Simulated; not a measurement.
# 1T-CdI2 monolayer in a perpendicular field, part 2 of 2

What dipole does a perpendicular field induce in the 1T-CdI2 monolayer, and does the gap follow? A positive field points along +c.

Plane-wave DFT, PBE-D3(BJ), built-in PAW (set soft_1); PAW set soft_1.

So far, gap on the k-mesh (eV): step 2 (relaxation) 2.44.

### Step 3. Single point, field 0

A sawtooth potential applies the field, turning back in the middle of the vacuum. With the dipole correction the typed value is the field outside the slab. The induced dipole is small, so the SCF threshold is tight.

The cell differs from the one that the last finished run ended in (c 35.823 → 21.474 Å).

Contents of input.yaml:

```yaml
crystal:
  lattice:
    - [4.2442261174, 0.0, 0.0]
    - [-2.1221130587, 3.6756076371, 0.0]
    - [0.0, 0.0, 21.4742180702]
  atoms:
    - { symbol: I, position: [0.6666666667, 0.3333333333, 0.4191072276] }
    - { symbol: Cd, position: [0.0, 0.0, 0.5] }
    - { symbol: I, position: [0.3333333333, 0.6666666667, 0.5808927724] }
kpoints:
  mp_grid: { grid: [12, 12, 1] }
  band_path:
    path: [[0, 0, 0], [0.5, 0, 0], [0.33333333, 0.33333333, 0], [0, 0, 0]]
    npoints: 16
hamiltonian:
  xc: pbe
  dispersion: d3bj
  pseudopotentials: { kind: paw, paw: { folder: soft_1 } }
scf:
  occupations: { method: fermi_dirac, width: 0.02585 }
  convergence: { dr2_threshold: 1.0e-10 }
efield:
  axis: 3
  dipole_correction: true
  ramp_position: 0.97
  ramp_width: 0.06
  amplitude: 0
output:
  dos: { projected: true, e_range: [-6, 5] }
  write_potential: true
  write_density: true
  volumetric_format: npy
  elf: true
```

Command:

```console
> dft run input.yaml --threads 2 --pin off --max-ram 3072MiB --backend cpu --events-out ev --progress --plain --runs-dir out
```

Numbers of over 12 decimals in the logs are rounded to 6 here.

Log:

```text
[...]
Crystal: 3 atoms, lattice volume = 335.000 Å³
Basis set: ecut = 420 eV, 6533 PW (Γ)
Bands: 33, of which v1, the nominal top of the filled ones, is band 27 counted from 1 (26 counted from 0)
Symmetry: 6 space group operations
k-points: 19 of 144 (time reversal used)
[...]
SCF iter   1: F=—  HF=-23283.392719 eV  |F-HF|=—  |Δ(HF+E_count)|=         —  Δρ=1.11e-2  dr2=1.14e0  ethr=2.22e-3  p=0.000 e·Å  D=4.54e-14 V/Å  ΔV_dip=-0.00 eV  dr2_dipole=1.16e-10  V_vac-E_F(+/−)=4.87/4.87 eV  ⟨swp⟩=1.3  Hψ=4372  notcnv=0
efield: sawtooth ramp at fractional position 0.9700 (set: `efield.ramp_position`, or a place that a band, a saddle search or an elastic batch's reference lends), width 0.0600; the density the first Hamiltonian is built on has a dipole p = 0.000 e·Å; the dipole correction subtracts the counter field D = 4.54e-14 V/Å, which shifts the + side's vacuum level by -0.00 eV against the − side's; the planar-averaged density in the ramp window peaks in size at 6.9e-7 e/Å³
[...]
SCF iter   2: F=—  HF=-23283.077958 eV  |F-HF|=—  |Δ(HF+E_count)|=   3.15e-1  Δρ=5.81e-3  dr2=1.02e-1  ethr=2.12e-3  p=0.000 e·Å  D=3.25e-6 V/Å  ΔV_dip=-0.00 eV  dr2_dipole=2.83e-10  V_vac-E_F(+/−)=5.22/5.22 eV  ⟨swp⟩=4.0  Hψ=1211  notcnv=0  defer=3
[...]
SCF iter  12: F=-23283.055510 eV  HF=-23283.055510 eV  |F-HF|=4.73e-11  |Δ(HF+E_count)|=  2.55e-11  Δρ=2.98e-8  dr2=3.17e-12  ethr=1.00e-12  p=-0.000 e·Å  D=-8.44e-9 V/Å  ΔV_dip=0.00 eV  dr2_dipole=7.72e-15  V_vac-E_F(+/−)=5.04/5.04 eV  ⟨swp⟩=11.6  Hψ=2049  notcnv=0
SCF 1 converged in 12 iterations: F = -23283.055510 eV  dr2 = 3.17e-12
[...]
NSCF: frozen V_eff on 49 k-points
efield: sawtooth ramp at fractional position 0.9700 (kept from the solve that this one continues, or follows in the run), width 0.0600; the density the first Hamiltonian is built on has a dipole p = -0.000 e·Å; the dipole correction subtracts the counter field D = -8.44e-9 V/Å, which shifts the + side's vacuum level by +0.00 eV against the − side's; the planar-averaged density in the ramp window peaks in size at 6.4e-7 e/Å³
WARN: The output density's exchange-correlation potential varies sharply where the density is thin. Do not read a vacuum level from v_tot or v_xc, or from such a field of the output density. On a cell that repeats whose density bears no net charge and no dipole along the vacuum's axis use v_es (v_loc + v_h of the components); under efield.dipole_correction with no amplitude use v_es + v_field, which holds any externa [...]
SCF converged after 12 iterations
Free energy (F): -23283.055510 eV
[...]
Internal energy: -23283.055510 eV  (E = F + TS)
E sigma→0 (E₀):  -23283.055510 eV
Fermi energy:    -1.037823 eV
Dipole field:    D = 0.000000 V/Å  (p = 0.000000 e·Å, saw-weighted, corrected)
Work function:   Φ+ = 5.0409 eV   Φ− = 5.0409 eV
Levels:          The Fermi level and band energies are counted from a zero that moves with the ramp; work functions are not
[...]
--- Band table (eV; the first three rows and the last of 19) ---
  k-point 0: bands = [... 23 lower, -2.5555, -2.5555, -2.2786, -2.2786, 0.6033, 2.2744, 3.6220, 3.6485, ... 2 higher]
  k-point 1: bands = [... 23 lower, -2.8553, -2.6549, -2.4886, -2.2755, 0.8069, 2.5644, 3.5030, 3.6724, ... 2 higher]
  k-point 2: bands = [... 23 lower, -3.0698, -2.9571, -2.8793, -2.3024, 1.0832, 2.8810, 3.5431, 3.8082, ... 2 higher]
  k-point 18: bands = [... 23 lower, -4.5754, -4.3027, -2.9064, -2.9064, 0.7903, 3.7997, 3.7997, 5.2997, ... 2 higher]
```

It took 11 s on 2 threads of Intel Xeon 6975P-C (Granite Rapids), shared host; peak memory 0.74 GiB; 22 s of CPU time.

Numbers from this step:

* dipole along the normal: 1.53e-7 e·Å
* gap along the path: 2.444 eV
* smallest direct gap along the path: 2.670 eV
* ionisation energy, upper face: 6.278 eV
* electron affinity, upper face: 3.834 eV
* gap, the smaller of path and mesh: 2.444 eV

Running mean over a fixed 2.5 Å (it still follows the layers) of the planar mean; the ramp of the sawtooth is left out. Table of electron's electrostatic potential energy less the Fermi level by z:

```
z (Å)  electron's electrostatic potential energy less the Fermi level (eV)
    3                                                                 5.04
    4                                                                 5.04
    5                                                                 5.04
    6                                                                 5.00
    7                                                                 4.23
    8                                                                0.623
    9                                                                -2.63
   10                                                                -3.88
   11                                                                -3.49
   12                                                                -3.75
   13                                                                -1.16
   14                                                                 2.65
   15                                                                 4.87
   16                                                                 5.03
   17                                                                 5.04
   18                                                                 5.04
```

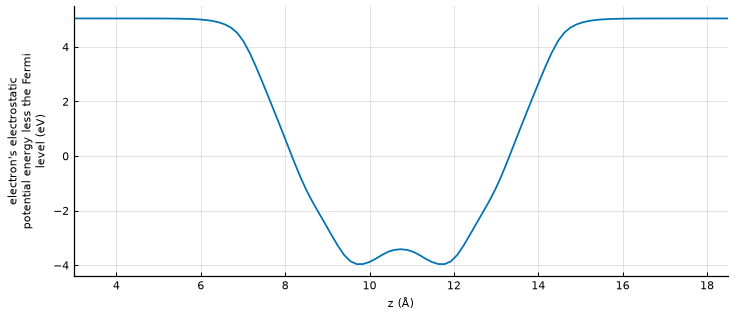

Electron's electrostatic potential energy less the Fermi level against z.

The density of states has structure finer than the step of the table below, so its rows give means over 0.5 eV, whole bins alone (the curve runs from -6 to 3.18 eV). Peaks (eV: height): -4.87: 11.2, -4.54: 17.9, -3.71: 4.47, -2.80: 7.75, -1.97: 6.72, -1.73: 13.8, -1.62: 6.73.

Density of states against energy, zero at the Fermi level of the run, which the smearing sets inside the gap; means over each step:

```
energy (eV)  density of states (states/eV a cell)
       -5.5                                     0
       -5.0                                  2.27
       -4.5                                  2.16
       -4.0                                  1.33
       -3.5                                  1.94
       -3.0                                  3.29
       -2.5                                  3.15
       -2.0                                  5.05
       -1.5                                  4.95
       -1.0                                0.0330
       -0.5                                     0
        0.0                                     0
        0.5                                     0
        1.0                                0.0224
        1.5                                  1.48
        2.0                                  2.36
        2.5                                     0
```

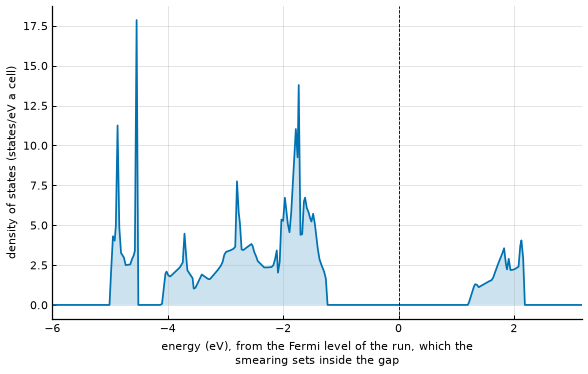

Density of states against energy.

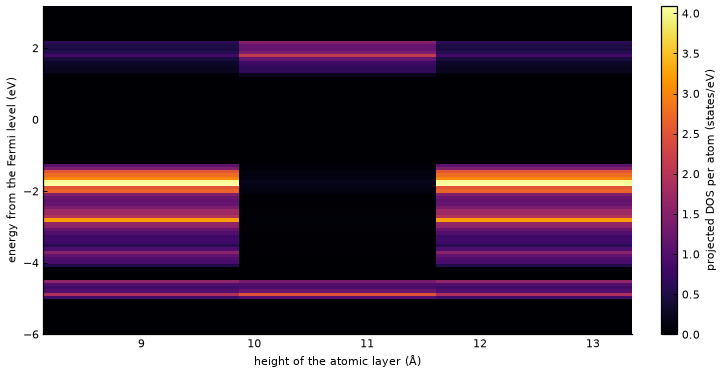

Projected DOS per atom over height of the atomic layer and energy from the Fermi level. Layers: I Cd I from below.

Electronic bands along the path, in eV, zero at the Fermi level of the run, which the smearing sets inside the gap:

```
point  band 24  band 25  band 26  band 27  band 28  band 29  band 30  band 31
    Γ    -1.52    -1.52    -1.24    -1.24     1.64     3.31     4.66     4.69
    M    -2.77    -2.54    -1.73    -1.46     1.21     3.86     4.99     5.07
    K    -3.54    -3.26    -1.87    -1.87     1.83     4.84     4.84     6.34
    Γ    -1.52    -1.52    -1.24    -1.24     1.64     3.31     4.66     4.69
```

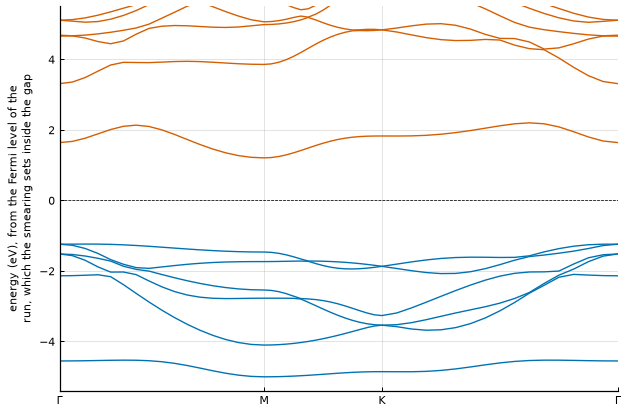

Electronic bands along the path; lines of filled and empty bands in two colours.

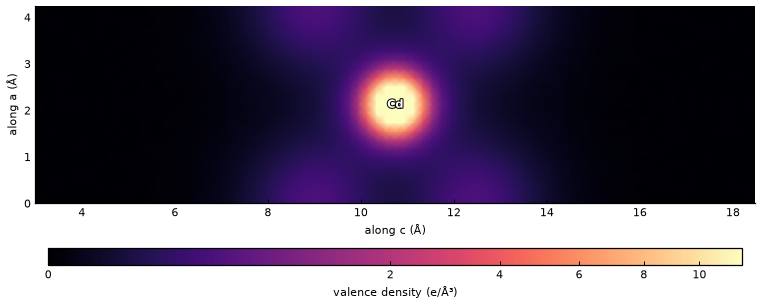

Valence density in the ca plane at fractional y = 0.000, with atoms of Cd within 0.2 Å of it. It is the smooth field of the valence electrons, not physical close to the nuclei. The map starts off the cell's origin, so that atoms lie inside it. The colour scale is stretched toward low values. The far vacuum is left out of the map.

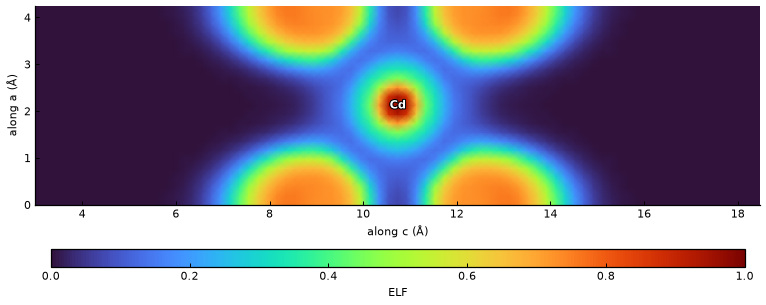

ELF in the ca plane at fractional y = 0.000, with atoms of Cd within 0.2 Å of it. It is the smooth field of the valence electrons, not physical close to the nuclei. The map starts off the cell's origin, so that atoms lie inside it. The far vacuum is left out of the map.

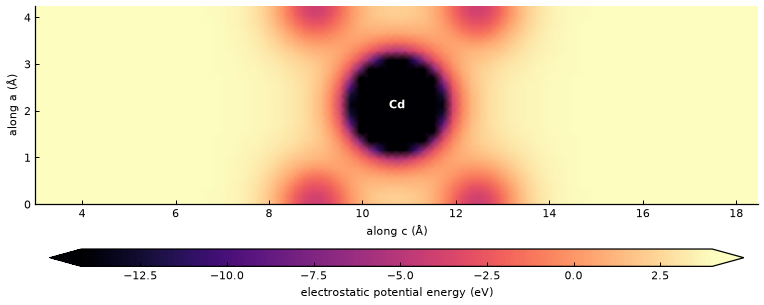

Electrostatic potential energy in the ca plane at fractional y = 0.000, with atoms of Cd within 0.2 Å of it. With pseudopotentials it is smooth inside the atoms' cores, unlike the true potential. The map starts off the cell's origin, so that atoms lie inside it. The far vacuum is left out of the map.

The gap is 2.44 eV, with the valence edge 6.28 eV and the conduction edge 3.83 eV under the upper vacuum level. Spin-orbit coupling, left out in this run, matters for the bands of elements this heavy.

### Step 4. Atoms held, field 0.1 V/Å

Edit input.yaml of step 3 so:

```diff
@@ -24,7 +24,6 @@
   dipole_correction: true
-  ramp_position: 0.97
-  ramp_width: 0.06
-  amplitude: 0
+  ramp_position: 0.9301
+  ramp_width: 0.1397
+  amplitude: 0.1
 output:
-  dos: { projected: true, e_range: [-6, 5] }
   write_potential: true
@@ -32,2 +31 @@
   volumetric_format: npy
-  elf: true
```

Log:

```text
[...]
Crystal: 3 atoms, lattice volume = 335.000 Å³
Basis set: ecut = 420 eV, 6533 PW (Γ)
Bands: 33, of which v1, the nominal top of the filled ones, is band 27 counted from 1 (26 counted from 0)
Symmetry: 6 space group operations
k-points: 19 of 144 (time reversal used)
[...]
k-point 0: bands = [... 23 lower, -2.5574, -2.5574, -2.2776, -2.2776, 0.6022, 2.2738, 3.3640, 3.8716, ... 2 higher]
  k-point 1: bands = [... 23 lower, -2.8566, -2.6564, -2.4880, -2.2748, 0.8058, 2.5633, 3.3590, 3.7234, ... 2 higher]
  k-point 2: bands = [... 23 lower, -3.0702, -2.9565, -2.8804, -2.3021, 1.0824, 2.8732, 3.4841, 3.7862, ... 2 higher]
  k-point 18: bands = [... 23 lower, -4.5701, -4.3030, -2.9165, -2.8967, 0.7898, 3.7908, 3.8059, 5.2955, ... 2 higher]
[key lines of the parts left out:]
SCF converged after 11 iterations
Free energy (F): -23283.057866 eV
Fermi energy:    -1.037773 eV
Dipole field:    D = 0.025455 V/Å  (p = 0.047125 e·Å, saw-weighted, corrected)
```

The job ended after 11 s (2 threads; peak memory 0.63 GiB; 21 s of CPU time).

The dipole is 0.0471 e·Å, and the gap 2.443 eV.

### Step 5. Single point, field -0.1 V/Å

Edit input.yaml of step 4 so:

```diff
@@ -26,3 +26,3 @@
   ramp_width: 0.1397
-  amplitude: 0.1
+  amplitude: -0.1
 output:
```

Log:

```text
[...]
Crystal: 3 atoms, lattice volume = 335.000 Å³
Basis set: ecut = 420 eV, 6533 PW (Γ)
Bands: 33, of which v1, the nominal top of the filled ones, is band 27 counted from 1 (26 counted from 0)
Symmetry: 6 space group operations
k-points: 19 of 144 (time reversal used)
[...]
k-point 0: bands = [... 23 lower, -2.5576, -2.5576, -2.2777, -2.2777, 0.6020, 2.2736, 3.3639, 3.8715, ... 2 higher]
  k-point 1: bands = [... 23 lower, -2.8568, -2.6565, -2.4881, -2.2750, 0.8056, 2.5631, 3.3589, 3.7232, ... 2 higher]
  k-point 2: bands = [... 23 lower, -3.0704, -2.9566, -2.8805, -2.3023, 1.0823, 2.8730, 3.4840, 3.7861, ... 2 higher]
  k-point 18: bands = [... 23 lower, -4.5703, -4.3031, -2.9167, -2.8968, 0.7896, 3.7906, 3.8058, 5.2953, ... 2 higher]
[key lines of the parts left out:]
SCF converged after 11 iterations
Free energy (F): -23283.057866 eV
Fermi energy:    -1.037933 eV
Dipole field:    D = -0.025455 V/Å  (p = -0.047125 e·Å, saw-weighted, corrected)
```

The job ended after 11 s (2 threads; peak memory 0.62 GiB).

The dipole is -0.0471 e·Å, and the gap 2.443 eV.

### Step 6. Response, atoms held

This step: plane-wave DFT, PBE-D3(BJ), built-in PAW (set soft_1); response to a field along the normal, atoms held; PAW set soft_1.

The dipoles give the slope, and the difference of two potentials shows where the field is screened.

Numbers from this step:

| Item | Value |
| --- | --- |
| equivalent conductor thickness p/(ε₀AE) | 5.466 Å |
| distance between the outer atoms | 3.474 Å |

Dipole of the cell against applied field:

```
applied field (V/Å)  dipole of the cell (e·Å)
            -0.1000                   -0.0471
             0.0000                    1.5e-7
             0.1000                    0.0471
```

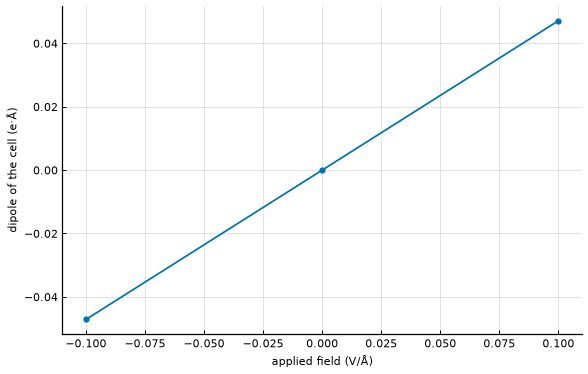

Dipole of the cell against applied field.

Local field over the applied field, running mean. From the potentials at -0.1 and 0.1 V/Å; running mean over 2.5 Å. The local field over applied field by z:

```
z (Å)  local field over applied field
    5                           0.995
    6                           0.959
    7                           0.779
    8                           0.446
    9                           0.169
   10                           0.125
   11                           0.131
   12                           0.126
   13                           0.290
   14                           0.629
   15                           0.901
   16                           0.986
   17                           0.999
```

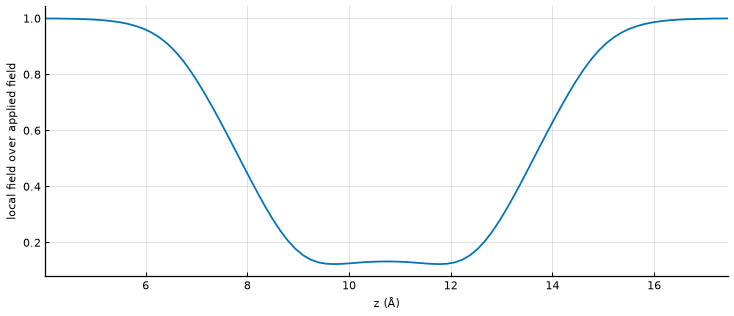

Local field over applied field, plotted against z.

Electrons, planar mean, per unit field. The induced electron density by z:

```
z (Å)  induced electron density (e/Å³ per V/Å)
    5                                   2.0e-5
    6                                   1.9e-4
    7                                  0.00134
    8                                  0.00326
    9                                   8.3e-4
   10                                 -0.00115
   11                                   6.0e-4
   12                                   1.4e-4
   13                                 -0.00161
   14                                 -0.00266
   15                                  -5.1e-4
   16                                  -6.0e-5
   17                                  -5.6e-6
```

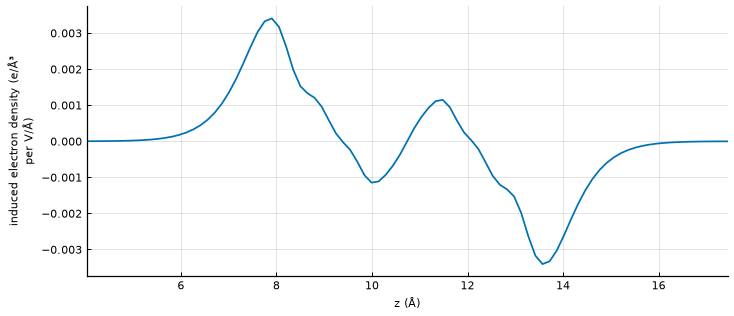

Induced electron density against z.

The smaller of the gaps on the path and on the k-mesh, counted as 0 under 0.03 eV. The gap stays at 2.44 eV for applied field from -0.1 to 0.1 V/Å.

By hand: between -0.1 and 0.1 V/Å the dipole changes by 0.09425 e·Å, a slope of 0.4712 e·Å²/V. A perfect conductor of thickness t has p = ε₀AEt, so t = 180.95 × 0.4712 / 15.600 = 5.47 Å (e/ε₀ = 180.95 V·Å, A in Å²).

The induced dipole is that of a conductor 5.47 Å thick.

### Step 7. What came out

* gap without field: 2.44 eV
* ionisation energy, upper face: 6.28 eV
* electron affinity, upper face: 3.83 eV
* equivalent conductor thickness, atoms held: 5.47 Å

In words: The induced dipole equals that of a perfect conductor 5.47 Å thick, while the outer atoms lie 3.47 Å apart; an out-of-plane ε follows only once a thickness t is chosen, by 1 − 1/ε = 5.47 Å / t. The gap stays within 0.01 eV of 2.44 eV over the fields run, up to 0.1 V/Å in size. Semilocal functionals give gaps that are too small, and excitons are not included. Spin-orbit coupling is left out, which matters for the bands of elements this heavy.

[Logs are printed without paths, hosts, clocks, repeated set-up lines and the standing remarks that a program may print on its own settings, such as how far it seeks lower states.]

[Hosts, paths, dates, database ids (printed as entryN), source tags and the programs' standing remarks are cut or masked in the printed files.]

[Maps of the electrostatic potential energy from the program leave out the sawtooth potential of an applied field or a dipole correction, so their vacuum need not be flat; planar profiles and work functions include it.]
